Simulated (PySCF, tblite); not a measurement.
# CH8F3P3Si2: infrared bands, NMR shifts, electronic excitations and core binding energies in gas and solvents, part 2 of 3

tblite 0.8.0 and PySCF 2.14.0. Atoms count from 0. Earlier steps stand in the parts before.

### Step 6. Ultraviolet spectrum: wB97X-D/def2-SVPD

The job: settings as JSON, then the geometry in Å.

```
{"job": {"kind": "uv", "xc": "wB97X-D", "basis": "def2-SVPD", "ip": true}, "charge": 0, "multiplicity": 1}
F     -2.422081    -1.033846    -1.532240
C     -2.167550    -1.858917    -0.508224
F     -3.345124    -2.261356    -0.026711
F     -1.540065    -2.924188    -1.010057
P     -1.134133    -1.091224     0.888693
Si    -2.181323     0.933744     0.859063
P      0.647812    -0.610918    -0.384904
P      1.249815     1.285995     0.648711
Si     3.459458     0.813248     0.784569
H     -1.860057     1.645777     2.125799
H     -1.789547     1.759453    -0.321044
H     -3.638522     0.616455     0.811276
H      1.531782    -1.452037     0.361650
H      1.366275     2.051452    -0.551617
H      3.971439     0.143042    -0.449493
H      4.194767     2.092386     1.010302
H      3.640352    -0.096979     1.952933
```

With the program's defaults for keys left out, this is: TDDFT wB97X-D/def2-SVPD, vertical, gas phase, core orbitals frozen in the response.

The log of the run:

```text
coarse grid: 17424 points
cycle   1  E = -1944.2549553284  dE =  7.059e-01  |g| = 9.014e-01  |ddm| = 4.725e+00
cycle   2  E = -1944.2432400440  dE =  1.172e-02  |g| = 1.047e+00  |ddm| = 1.594e+00
cycle   3  E = -1944.4211941489  dE = -1.780e-01  |g| = 5.726e-02  |ddm| = 8.426e-01
cycle   4  E = -1944.4221327012  dE = -9.386e-04  |g| = 2.185e-02  |ddm| = 1.644e-01
cycle   5  E = -1944.4222962081  dE = -1.635e-04  |g| = 5.549e-03  |ddm| = 5.649e-02
cycle   6  E = -1944.4223087406  dE = -1.253e-05  |g| = 1.619e-03  |ddm| = 1.705e-02
cycle   7  E = -1944.4223102350  dE = -1.494e-06  |g| = 6.919e-04  |ddm| = 5.965e-03
final grid: 148632 points
cycle   8  E = -1944.6559661754  dE = -1.522e-04  |g| = 8.310e-03  |ddm| = 1.363e-01
cycle   9  E = -1944.6559714658  dE = -5.290e-06  |g| = 8.049e-03  |ddm| = 2.172e-02
cycle  10  E = -1944.6559812569  dE = -9.791e-06  |g| = 7.322e-04  |ddm| = 5.880e-03
cycle  11  E = -1944.6559814330  dE = -1.762e-07  |g| = 4.727e-04  |ddm| = 2.375e-03
cycle  12  E = -1944.6559814914  dE = -5.837e-08  |g| = 7.646e-05  |ddm| = 9.096e-04
cycle  13  E = -1944.6559814948  dE = -3.341e-09  |g| = 3.091e-05  |ddm| = 3.119e-04
cycle  14  E = -1944.6559814953  dE = -5.766e-10  |g| = 1.158e-05  |ddm| = 1.330e-04
converged SCF energy = -1944.6559814953

Static polarisability (au): isotropic 155.692, principal 118.980 147.562 200.533

Singlet excitations
state   eV       nm        f      main configurations
  1   5.0073    247.6   0.08780   H->L 0.91
  2   5.1620    240.2   0.04186   H->L+1 0.92
  3   5.6717    218.6   0.02912   H->L+2 0.80
  4   5.8417    212.2   0.00767   H-1->L 0.57, H->L+3 0.13, H-1->L+1 0.09
  5   5.8548    211.8   0.03039   H->L+3 0.70, H-1->L+1 0.14
  6   6.0672    204.4   0.01263   H-1->L+1 0.56, H-1->L 0.19
  7   6.3722    194.6   0.03022   H->L+4 0.56, H->L+5 0.16
  8   6.5657    188.8   0.04847   H-2->L+1 0.40, H-1->L+3 0.17, H-2->L 0.15
  9   6.6490    186.5   0.02950   H-1->L+2 0.38, H->L+5 0.29
 10   6.6856    185.4   0.04418   H-2->L 0.69, H-2->L+1 0.12

Triplet excitations (Tamm-Dancoff, eV): 4.2154 4.3716 5.0555 5.2101
Vertical ionisation energy (delta-SCF) = 8.7228 eV
```

Run time: 3.7 min. Hardware: 1 thread of AMD EPYC 7R43, shared host; peak memory 1.4 GiB.

The orbitals next to the gap, with their largest atomic shares:

```tsv
orbital	eV	atoms
HOMO−3	-11.05	P4 25 %, P6 21 %, Si5 14 %
HOMO−2	-10.30	P7 29 %, P6 20 %, Si8 15 %
HOMO−1	-9.70	P4 30 %, P7 28 %, P6 10 %
HOMO	-8.74	P6 34 %, P4 27 %, P7 22 %
LUMO	0.58	P6 28 %, P4 22 %, P7 15 %
LUMO+1	0.68	P6 26 %, P4 19 %, P7 18 %
LUMO+2	1.10	Si8 24 %, P7 19 %, P6 12 %
```

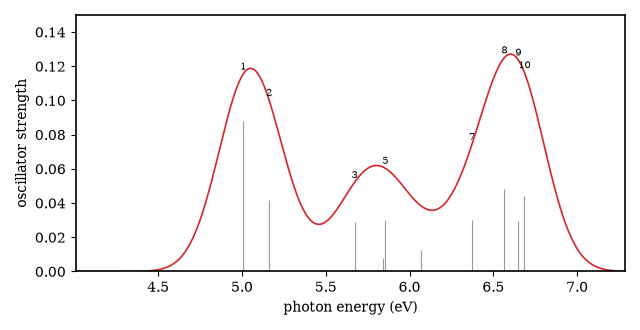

Absorption spectrum from the 10 singlet states computed; above the last one it falls off for lack of states. Lines are broadened to a width of 0.40 eV (Gaussian).

Further results of this job:

```tsv
property	computed
dipole moment (D)	2.85
polarisability (Å³)	23.07
HOMO–LUMO gap (eV)	9.31
−ε(HOMO) (eV)	8.74
```

### Step 7. NMR shieldings: B97-2/pcSseg-1

The job, as its differences from that of step 6:

```diff
@@ -1,2 +1,2 @@
-{"job": {"kind": "uv", "xc": "wB97X-D", "basis": "def2-SVPD", "ip": true}, "charge": 0, "multiplicity": 1}
+{"job": {"kind": "nmr", "xc": "B97-2", "basis": "pcSseg-1", "pop": false}, "charge": 0, "multiplicity": 1}
 F     -2.422081    -1.033846    -1.532240
```

Method: GIAO B97-2/pcSseg-1 NMR shielding, non-relativistic, gas phase.

The log of the run:

```text
coarse grid: 17424 points
cycle   1  E = -1945.2027568909  dE =  7.410e-01  |g| = 8.916e-01  |ddm| = 3.792e+00
cycle   2  E = -1945.0328217519  dE =  1.699e-01  |g| = 1.397e+00  |ddm| = 1.128e+00
cycle   3  E = -1945.3348443286  dE = -3.020e-01  |g| = 5.162e-02  |ddm| = 7.113e-01
cycle   4  E = -1945.3352529235  dE = -4.086e-04  |g| = 3.537e-02  |ddm| = 1.331e-01
cycle   5  E = -1945.3356559650  dE = -4.030e-04  |g| = 6.513e-03  |ddm| = 6.375e-02
cycle   6  E = -1945.3356669909  dE = -1.103e-05  |g| = 1.645e-03  |ddm| = 1.123e-02
cycle   7  E = -1945.3356676598  dE = -6.689e-07  |g| = 5.417e-04  |ddm| = 2.889e-03
final grid: 148632 points
cycle   8  E = -1945.3886361876  dE = -5.471e-05  |g| = 1.315e-02  |ddm| = 2.500e-02
cycle   9  E = -1945.3886191176  dE =  1.707e-05  |g| = 1.659e-02  |ddm| = 1.472e-02
cycle  10  E = -1945.3886570067  dE = -3.789e-05  |g| = 1.463e-03  |ddm| = 8.920e-03
cycle  11  E = -1945.3886573329  dE = -3.261e-07  |g| = 4.622e-04  |ddm| = 1.695e-03
cycle  12  E = -1945.3886573886  dE = -5.578e-08  |g| = 5.772e-05  |ddm| = 6.665e-04
cycle  13  E = -1945.3886573894  dE = -7.744e-10  |g| = 2.482e-05  |ddm| = 1.144e-04
converged SCF energy = -1945.3886573894

GIAO shielding tensors (ppm)
atom      isotropic    diamagn.    paramagn.     s11        s22        s33       span
  0 F      234.680     477.728    -243.047    158.823    221.453    323.764    164.941
  1 C       46.132     254.884    -208.752     36.336     42.554     59.505     23.168
  2 F      240.243     470.263    -230.019    158.144    236.578    326.008    167.864
  3 F      236.819     475.412    -238.593    158.883    228.905    322.669    163.786
  4 P      405.750     968.900    -563.150    293.809    338.557    584.885    291.076
  5 Si     424.786     879.289    -454.503    399.006    427.221    448.132     49.126
  6 P      451.122     968.530    -517.407    332.905    475.182    545.280    212.375
  7 P      564.624     969.778    -405.154    491.956    547.834    654.083    162.127
  8 Si     423.407     879.366    -455.960    399.085    407.375    463.760     64.675
  9 H       27.095      28.778      -1.684     23.185     25.533     32.566      9.381
 10 H       27.210      29.267      -2.057     24.104     26.445     31.083      6.979
 11 H       27.107      28.313      -1.206     23.084     25.791     32.445      9.361
 12 H       27.815      32.323      -4.507     21.108     28.511     33.828     12.720
 13 H       29.168      31.385      -2.217     23.203     26.979     37.322     14.120
 14 H       27.184      28.368      -1.185     23.096     25.926     32.529      9.433
 15 H       27.160      27.691      -0.531     23.242     24.407     33.832     10.590
 16 H       27.377      28.844      -1.467     23.769     25.751     32.612      8.843
```

Run time: 37 s. Hardware: 1 thread of AMD EPYC 7R43, shared host; peak memory 1.2 GiB.

This run: δ C1 137.6, F0 -59.1, P4 -89.6, P6 -134.9, H9 4.24, H14 4.13 ppm (means over like atoms).

### Step 8. X-ray photoelectron lines: SCAN, X2C

The job, as its differences from that of step 7:

```diff
@@ -1,2 +1,2 @@
-{"job": {"kind": "nmr", "xc": "B97-2", "basis": "pcSseg-1", "pop": false}, "charge": 0, "multiplicity": 1}
+{"job": {"kind": "xps"}, "charge": 0, "multiplicity": 1}
 F     -2.422081    -1.033846    -1.532240
```

Level: delta-SCF UKS SCAN, pcX-2 on the ionised atom, pcseg-1 elsewhere, spin-free X2C.

The log of the run:

```text
ground state, core basis on atom 0 (F), 217 functions
  cycle   1  E = -1948.85718881  |g| = 8.32e-01
  cycle   2  E = -1948.62833324  |g| = 1.48e+00
  cycle   3  E = -1948.97067698  |g| = 8.37e-02
  cycle   4  E = -1948.97182054  |g| = 5.68e-02
  cycle   5  E = -1948.97288791  |g| = 1.27e-02
  cycle   6  E = -1948.97292662  |g| = 5.17e-03
  cycle   7  E = -1948.97293579  |g| = 1.89e-03
  cycle   8  E = -1948.97293689  |g| = 5.92e-04
  cycle   9  E = -1948.97293689  |g| = 1.68e-04
  E(ground) = -1949.09626280 Eh
hole in F 1s of atom 0
  cycle   1  E = -1922.57781233  |g| = 2.58e+00
  cycle   2  E = -1920.61962458  |g| = 2.66e+00
  cycle   3  E = -1922.43262861  |g| = 1.27e+00
  cycle   4  E = -1923.40771671  |g| = 3.96e-01
  cycle   5  E = -1923.46452860  |g| = 1.58e-01
  cycle   6  E = -1923.47738442  |g| = 6.58e-02
  cycle   7  E = -1923.47980905  |g| = 1.51e-02
  cycle   8  E = -1923.47994963  |g| = 6.71e-03
  cycle   9  E = -1923.47997368  |g| = 2.30e-03
  cycle  10  E = -1923.47997791  |g| = 6.95e-04
  cycle  11  E = -1923.47997775  |g| = 2.65e-04
  E(ion) = -1923.61025275 Eh   <S^2> = 0.7577   hole on atom = 1.000   binding energy = 693.510 eV
ground state, core basis on atom 1 (C), 217 functions
  cycle   1  E = -1948.94014915  |g| = 1.11e-01
  cycle   2  E = -1948.93712709  |g| = 1.67e-01
  cycle   3  E = -1948.94146418  |g| = 1.92e-02
  cycle   4  E = -1948.94150747  |g| = 9.59e-03
  cycle   5  E = -1948.94153475  |g| = 1.02e-03
  cycle   6  E = -1948.94153354  |g| = 3.59e-04
  E(ground) = -1949.06193863 Eh
hole in C 1s of atom 1
  cycle   1  E = -1937.44163081  |g| = 1.51e+00
  cycle   2  E = -1922.26897472  |g| = 4.49e+00
  cycle   3  E = -1937.53418160  |g| = 9.25e-01
  cycle   4  E = -1937.84651938  |g| = 6.72e-01
  cycle   5  E = -1937.99834170  |g| = 1.33e-01
  cycle   6  E = -1938.00625118  |g| = 5.19e-02
  cycle   7  E = -1938.00758043  |g| = 2.14e-02
  cycle   8  E = -1938.00779053  |g| = 8.62e-03
  cycle   9  E = -1938.00782936  |g| = 2.88e-03
  cycle  10  E = -1938.00783147  |g| = 1.63e-03
  cycle  11  E = -1938.00783580  |g| = 9.20e-04
  cycle  12  E = -1938.00783527  |g| = 4.34e-04
  E(ion) = -1938.13157911 Eh   <S^2> = 0.7734   hole on atom = 1.000   binding energy = 297.430 eV
ground state, core basis on atom 4 (P), 228 functions
  cycle   1  E = -1949.04373049  |g| = 3.40e-01
  cycle   2  E = -1949.04331744  |g| = 5.10e-02
  cycle   3  E = -1949.04174939  |g| = 8.75e-02
  cycle   4  E = -1949.04416849  |g| = 7.97e-03
  cycle   5  E = -1949.04418073  |g| = 4.21e-03
  cycle   6  E = -1949.04418458  |g| = 6.74e-04
  cycle   7  E = -1949.04418517  |g| = 1.96e-04
  E(ground) = -1949.13562246 Eh
hole in P 1s of atom 4
  cycle   1  E = -1868.85817475  |g| = 4.72e+00
  cycle   2  E = -1866.59067286  |g| = 2.84e+00
  cycle   3  E = -1855.75555071  |g| = 3.24e+00
  cycle   4  E = -1869.87832384  |g| = 4.65e-01
  cycle   5  E = -1869.85523363  |g| = 5.45e-01
  cycle   6  E = -1870.03080147  |g| = 1.03e-01
  cycle   7  E = -1870.03657872  |g| = 4.73e-02
  cycle   8  E = -1870.03789503  |g| = 1.77e-02
  cycle   9  E = -1870.03806899  |g| = 5.10e-03
  cycle  10  E = -1870.03807838  |g| = 2.81e-03
  cycle  11  E = -1870.03808116  |g| = 6.75e-04
  cycle  12  E = -1870.03808074  |g| = 3.36e-04
  E(ion) = -1870.13153731 Eh   <S^2> = 0.7527   hole on atom = 1.000   binding energy = 2149.811 eV
hole in P 2p of atom 4
  cycle   1  E = -1943.59727468  |g| = 1.39e+00
  cycle   2  E = -1941.36904238  |g| = 2.05e+00
  cycle   3  E = -1943.56179440  |g| = 7.66e-01
  cycle   4  E = -1943.99407193  |g| = 2.05e-01
  cycle   5  E = -1944.00186666  |g| = 1.57e-01
  cycle   6  E = -1944.01428622  |g| = 3.09e-02
  cycle   7  E = -1944.01476295  |g| = 1.26e-02
  cycle   8  E = -1944.01485076  |g| = 6.25e-03
  cycle   9  E = -1944.01487259  |g| = 2.51e-03
  cycle  10  E = -1944.01487813  |g| = 9.99e-04
  cycle  11  E = -1944.01487802  |g| = 6.42e-04
  cycle  12  E = -1944.01487907  |g| = 3.19e-04
  E(ion) = -1944.11865896 Eh   <S^2> = 0.7548   hole on atom = 1.002   binding energy = 136.519 eV
  2p3/2 = 136.297 eV   2p1/2 = 137.189 eV
ground state, core basis on atom 5 (Si), 228 functions
  cycle   1  E = -1949.02030200  |g| = 2.88e-01
  cycle   2  E = -1949.01958754  |g| = 6.38e-02
  cycle   3  E = -1949.01768133  |g| = 9.36e-02
  cycle   4  E = -1949.02082682  |g| = 1.18e-02
  cycle   5  E = -1949.02085764  |g| = 4.85e-03
  cycle   6  E = -1949.02085985  |g| = 4.43e-04
  E(ground) = -1949.10052773 Eh
hole in Si 1s of atom 5
  cycle   1  E = -1880.07424139  |g| = 4.35e+00
  cycle   2  E = -1878.50544277  |g| = 2.65e+00
  cycle   3  E = -1873.48253710  |g| = 2.16e+00
  cycle   4  E = -1878.98685332  |g| = 1.33e+00
  cycle   5  E = -1881.07425191  |g| = 3.31e-01
  cycle   6  E = -1881.08985071  |g| = 2.90e-01
  cycle   7  E = -1881.14648876  |g| = 7.29e-02
  cycle   8  E = -1881.14915819  |g| = 3.14e-02
  cycle   9  E = -1881.14964857  |g| = 1.31e-02
  cycle  10  E = -1881.14974400  |g| = 3.51e-03
  cycle  11  E = -1881.14975331  |g| = 1.37e-03
  cycle  12  E = -1881.14975585  |g| = 7.08e-04
  cycle  13  E = -1881.14975543  |g| = 1.47e-04
  E(ion) = -1881.23762175 Eh   <S^2> = 0.7529   hole on atom = 1.000   binding energy = 1846.644 eV
hole in Si 2p of atom 5
  cycle   1  E = -1944.73210442  |g| = 1.24e+00
  cycle   2  E = -1943.71056237  |g| = 1.58e+00
  cycle   3  E = -1944.88593621  |g| = 4.64e-01
  cycle   4  E = -1945.04027616  |g| = 2.22e-01
  cycle   5  E = -1945.06330746  |g| = 1.25e-01
  cycle   6  E = -1945.07226088  |g| = 2.41e-02
  cycle   7  E = -1945.07257800  |g| = 8.40e-03
  cycle   8  E = -1945.07261436  |g| = 4.13e-03
  cycle   9  E = -1945.07262372  |g| = 1.34e-03
  cycle  10  E = -1945.07262367  |g| = 6.14e-04
  cycle  11  E = -1945.07262363  |g| = 2.64e-04
  E(ion) = -1945.16350585 Eh   <S^2> = 0.7537   hole on atom = 1.002   binding energy = 107.132 eV
  2p3/2 = 106.902 eV   2p1/2 = 107.525 eV
ground state, core basis on atom 6 (P), 228 functions
  cycle   1  E = -1949.04331293  |g| = 3.40e-01
  cycle   2  E = -1949.04276346  |g| = 5.21e-02
  cycle   3  E = -1949.04042588  |g| = 9.74e-02
  cycle   4  E = -1949.04375149  |g| = 6.99e-03
  cycle   5  E = -1949.04376053  |g| = 3.38e-03
  cycle   6  E = -1949.04376731  |g| = 7.48e-04
  cycle   7  E = -1949.04376820  |g| = 1.27e-04
  E(ground) = -1949.13498241 Eh
hole in P 1s of atom 6
  cycle   1  E = -1868.84860137  |g| = 4.72e+00
  cycle   2  E = -1867.59949921  |g| = 2.67e+00
  cycle   3  E = -1865.73787765  |g| = 1.98e+00
  cycle   4  E = -1869.69747619  |g| = 6.74e-01
  cycle   5  E = -1869.92472721  |g| = 4.20e-01
  cycle   6  E = -1870.01194178  |g| = 1.77e-01
  cycle   7  E = -1870.02631011  |g| = 4.07e-02
  cycle   8  E = -1870.02706590  |g| = 1.57e-02
  cycle   9  E = -1870.02717363  |g| = 7.21e-03
  cycle  10  E = -1870.02719774  |g| = 1.65e-03
  cycle  11  E = -1870.02719835  |g| = 7.48e-04
  cycle  12  E = -1870.02719867  |g| = 4.52e-04
  E(ion) = -1870.11973341 Eh   <S^2> = 0.7529   hole on atom = 1.000   binding energy = 2150.114 eV
hole in P 2p of atom 6
  cycle   1  E = -1943.58838001  |g| = 1.40e+00
  cycle   2  E = -1942.56779912  |g| = 1.73e+00
  cycle   3  E = -1943.74435210  |g| = 5.81e-01
  cycle   4  E = -1943.96822630  |g| = 2.41e-01
  cycle   5  E = -1943.99893107  |g| = 1.21e-01
  cycle   6  E = -1944.00570849  |g| = 2.78e-02
  cycle   7  E = -1944.00596324  |g| = 1.10e-02
  cycle   8  E = -1944.00603103  |g| = 4.73e-03
  cycle   9  E = -1944.00604365  |g| = 1.74e-03
  cycle  10  E = -1944.00604793  |g| = 8.52e-04
  cycle  11  E = -1944.00604830  |g| = 3.80e-04
  E(ion) = -1944.10820989 Eh   <S^2> = 0.7554   hole on atom = 1.002   binding energy = 136.785 eV
  2p3/2 = 136.555 eV   2p1/2 = 137.447 eV
ground state, core basis on atom 7 (P), 228 functions
  cycle   1  E = -1949.04116644  |g| = 3.43e-01
  cycle   2  E = -1949.03868107  |g| = 9.87e-02
  cycle   3  E = -1949.03246208  |g| = 1.65e-01
  cycle   4  E = -1949.04226116  |g| = 1.06e-02
  cycle   5  E = -1949.04229363  |g| = 4.82e-03
  cycle   6  E = -1949.04229409  |g| = 1.10e-03
  cycle   7  E = -1949.04229069  |g| = 3.20e-04
  E(ground) = -1949.13377553 Eh
hole in P 1s of atom 7
  cycle   1  E = -1868.85987049  |g| = 4.72e+00
  cycle   2  E = -1866.78480187  |g| = 2.72e+00
  cycle   3  E = -1857.22519856  |g| = 3.20e+00
  cycle   4  E = -1869.86288875  |g| = 5.31e-01
  cycle   5  E = -1869.85991572  |g| = 5.59e-01
  cycle   6  E = -1870.02897632  |g| = 1.08e-01
  cycle   7  E = -1870.03443825  |g| = 4.60e-02
  cycle   8  E = -1870.03556304  |g| = 1.65e-02
  cycle   9  E = -1870.03566857  |g| = 7.47e-03
  cycle  10  E = -1870.03568885  |g| = 1.88e-03
  cycle  11  E = -1870.03569122  |g| = 6.59e-04
  cycle  12  E = -1870.03569154  |g| = 3.05e-04
  E(ion) = -1870.12774944 Eh   <S^2> = 0.7523   hole on atom = 1.000   binding energy = 2149.863 eV
hole in P 2p of atom 7
  cycle   1  E = -1943.59816583  |g| = 1.39e+00
  cycle   2  E = -1941.43344168  |g| = 1.93e+00
  cycle   3  E = -1943.43431715  |g| = 8.30e-01
  cycle   4  E = -1943.99715502  |g| = 1.66e-01
  cycle   5  E = -1944.00034043  |g| = 1.60e-01
  cycle   6  E = -1944.01181486  |g| = 3.74e-02
  cycle   7  E = -1944.01224833  |g| = 1.41e-02
  cycle   8  E = -1944.01235208  |g| = 5.29e-03
  cycle   9  E = -1944.01236645  |g| = 2.57e-03
  cycle  10  E = -1944.01236844  |g| = 8.30e-04
  cycle  11  E = -1944.01236936  |g| = 5.80e-04
  cycle  12  E = -1944.01237025  |g| = 2.44e-04
  E(ion) = -1944.11454548 Eh   <S^2> = 0.7544   hole on atom = 1.002   binding energy = 136.580 eV
  2p3/2 = 136.344 eV   2p1/2 = 137.235 eV
ground state, core basis on atom 8 (Si), 228 functions
  cycle   1  E = -1949.02001148  |g| = 2.89e-01
  cycle   2  E = -1949.01927411  |g| = 6.44e-02
  cycle   3  E = -1949.01727240  |g| = 9.31e-02
  cycle   4  E = -1949.02056981  |g| = 1.32e-02
  cycle   5  E = -1949.02061461  |g| = 4.32e-03
  cycle   6  E = -1949.02061710  |g| = 6.98e-04
  cycle   7  E = -1949.02061957  |g| = 2.04e-04
  E(ground) = -1949.10052622 Eh
hole in Si 1s of atom 8
  cycle   1  E = -1880.06958885  |g| = 4.35e+00
  cycle   2  E = -1876.72552212  |g| = 3.00e+00
  cycle   3  E = -1862.12543046  |g| = 3.50e+00
  cycle   4  E = -1880.94809680  |g| = 5.28e-01
  cycle   5  E = -1880.86593500  |g| = 6.42e-01
  cycle   6  E = -1881.13463492  |g| = 1.19e-01
  cycle   7  E = -1881.14283886  |g| = 4.61e-02
  cycle   8  E = -1881.14417581  |g| = 1.66e-02
  cycle   9  E = -1881.14428874  |g| = 7.43e-03
  cycle  10  E = -1881.14430463  |g| = 2.21e-03
  cycle  11  E = -1881.14431033  |g| = 7.34e-04
  cycle  12  E = -1881.14431017  |g| = 3.09e-04
  E(ion) = -1881.23250444 Eh   <S^2> = 0.7528   hole on atom = 1.000   binding energy = 1846.783 eV
hole in Si 2p of atom 8
  cycle   1  E = -1944.72780659  |g| = 1.23e+00
  cycle   2  E = -1942.44277656  |g| = 1.89e+00
  cycle   3  E = -1944.64409179  |g| = 7.02e-01
  cycle   4  E = -1945.04343052  |g| = 1.98e-01
  cycle   5  E = -1945.05632049  |g| = 1.43e-01
  cycle   6  E = -1945.06672634  |g| = 3.62e-02
  cycle   7  E = -1945.06739714  |g| = 1.10e-02
  cycle   8  E = -1945.06746041  |g| = 5.05e-03
  cycle   9  E = -1945.06747543  |g| = 1.48e-03
  cycle  10  E = -1945.06747534  |g| = 6.24e-04
  cycle  11  E = -1945.06747555  |g| = 3.18e-04
  E(ion) = -1945.15891172 Eh   <S^2> = 0.7535   hole on atom = 1.002   binding energy = 107.257 eV
  2p3/2 = 107.033 eV   2p1/2 = 107.656 eV
```

Run time: 2.6 min. Hardware: 1 thread of AMD EPYC 7R43, shared host; peak memory 0.64 GiB.

The holes in one table. −ε is the ground-state orbital energy:

```tsv
hole	stands for	environment	ΔSCF (eV; 2p as the shell's mean)	−ε (eV)	⟨S²⟩
F1s on F0	F0, F2, F3	fluorine of a CF3 group	693.51	667.8	0.758
C1s on C1	C1	CF3 carbon	297.43	280.6	0.773
P1s on P4	P4	phosphorus bonded to C, P, Si	2149.81	2093.5	0.753
P2p on P4	P4	phosphorus bonded to C, P, Si	136.59	126.4	0.755
Si1s on Si5	Si5	silicon bonded to P, 3 H	1846.64	1793.9	0.753
Si2p on Si5	Si5	silicon bonded to P, 3 H	107.11	96.7	0.754
P1s on P6	P6	phosphorus bonded to 2 P, H	2150.11	2093.7	0.753
P2p on P6	P6	phosphorus bonded to 2 P, H	136.85	126.6	0.755
P1s on P7	P7	phosphorus bonded to P, Si, H	2149.86	2093.4	0.752
P2p on P7	P7	phosphorus bonded to P, Si, H	136.64	126.3	0.754
Si1s on Si8	Si8	silicon bonded to P, 3 H	1846.78	1794.1	0.753
Si2p on Si8	Si8	silicon bonded to P, 3 H	107.24	96.9	0.753
```

Each hole run stands for the others of its class of like atoms.

With the spin-orbit splitting: P4 2p3/2 136.30, 2p1/2 137.19 eV; Si5 2p3/2 106.90, 2p1/2 107.53 eV; P6 2p3/2 136.56, 2p1/2 137.45 eV; P7 2p3/2 136.34, 2p1/2 137.24 eV; Si8 2p3/2 107.03, 2p1/2 107.66 eV. The table gives each 2p level as the mean over the whole 2p shell (two parts 2p3/2, one part 2p1/2), which differs a little from the single hole in the log.

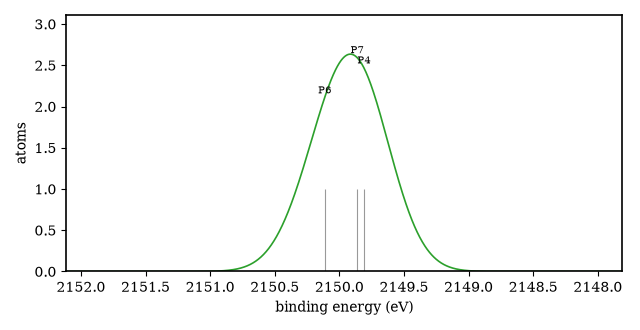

The P1s photoelectron lines, weighted by the number of atoms. Lines are broadened to a width of 0.60 eV (Gaussian).

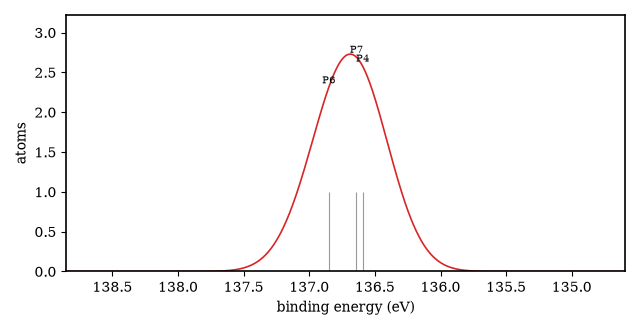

The P2p photoelectron lines, weighted by the number of atoms. Lines are broadened to a width of 0.60 eV (Gaussian).

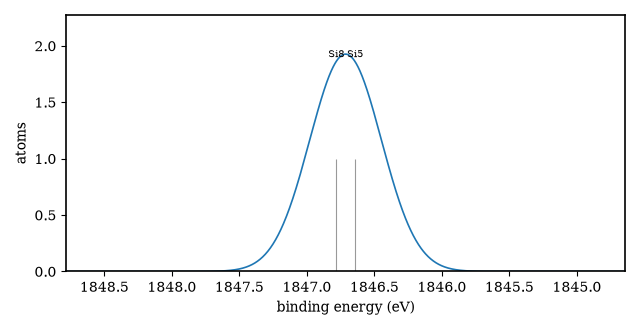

The Si1s photoelectron lines, weighted by the number of atoms. Lines are broadened to a width of 0.60 eV (Gaussian).

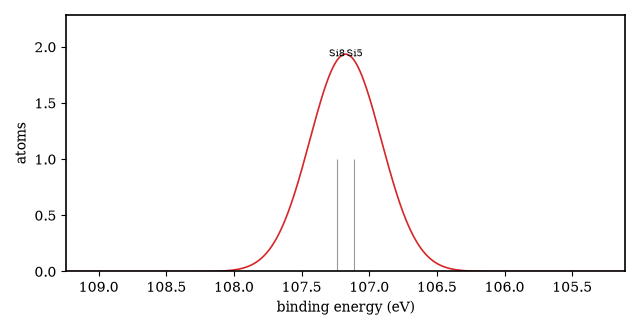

The Si2p photoelectron lines, weighted by the number of atoms. Lines are broadened to a width of 0.60 eV (Gaussian).

(Continued in part 3 of 3.)
